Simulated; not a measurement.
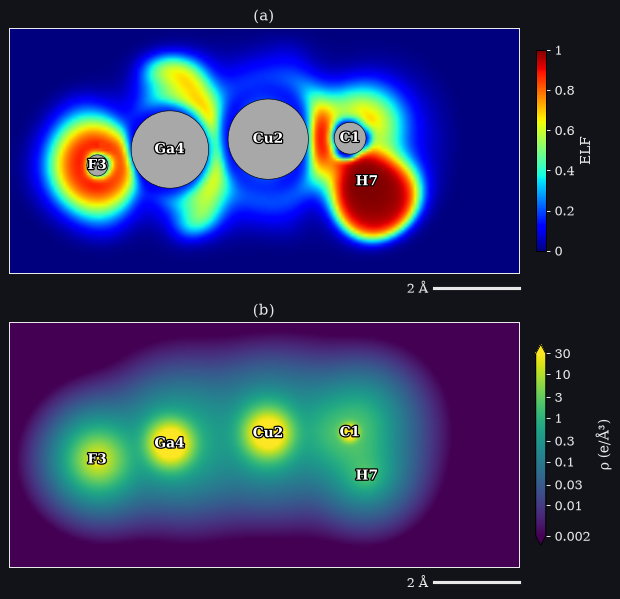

*CH3CuFGa (SMILES [CH3][Cu-][Ga+][F]). (a) ELF; (b) total electron density on the plane of atoms Cu2, C1 and H7. Grey discs cover the atomic cores in the ELF map.*

Geometry: B3LYP-D3(BJ)/def2-SVP.

Method: isolated molecule in a Gaussian basis; Kohn-Sham density functional theory, functional PBE0.

```xyz
7

C    -2.2541   -1.2340   -1.7764
Cu   -1.3786    0.4373   -1.3286
F     0.3466    3.8297    0.1813
Ga   -0.3660    2.4081   -0.5720
H    -1.5131   -1.9907   -2.0848
H    -2.9669   -1.0895   -2.6058
H    -2.8091   -1.6273   -0.9081
```

Question: What does the map show?

Answer: Atoms in the plane: C, Cu, F, Ga and H.
Ga–F (1.76 Å): the density is about 0.89 e/Å³ at the midpoint; the ELF peaks at about 0.80 in the valence shell of F, 0.5 Å from its nucleus, and is about 0.20 at the midpoint.
C–Cu (1.94 Å): ρ at the midpoint is about 0.77 e/Å³; the ELF peaks at about 0.90 in the valence shell of C, 0.7 Å from its nucleus, and is about 0.40 at the midpoint.
Ga–Cu (2.34 Å): ρ is about 0.41 e/Å³ halfway; the ELF is about 0.35 at the midpoint.
C–H (1.10 Å): ρ is about 1.9 e/Å³ halfway; the ELF climbs to about 1 towards the hydrogen, as it does in any bond to H: a covalent bond by its length.
The ELF also peaks beside F3, away from the bonds: lone-pair regions.

The run behind this (7 atoms in its input) took 14 s of wall time on 2 threads of Arm Neoverse V1. Launch command: `dft run input.yaml --threads 2 --pin off --max-ram 4350MiB --events-out events.jsonl --progress --plain --runs-dir runs`. The host was shared with other jobs. The program was a development build.
